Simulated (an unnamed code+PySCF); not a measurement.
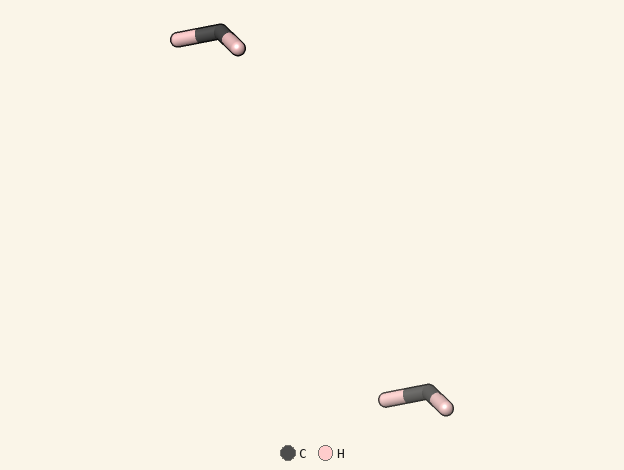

Source: calculation with the unnamed code+PySCF.

A stick model of a molecule. Every bond is drawn as one stick, whatever its order.

Geometry: a fixed input geometry, not necessarily a minimum.

What is the molecular formula?

C₂H₄, 6 atoms: 2 carbon and 4 hydrogen. Judged by distances it falls into 2 fragments: CH2, CH2.

How many bonds of each kind are drawn?

4 C–H. Sticks follow a distance rule.
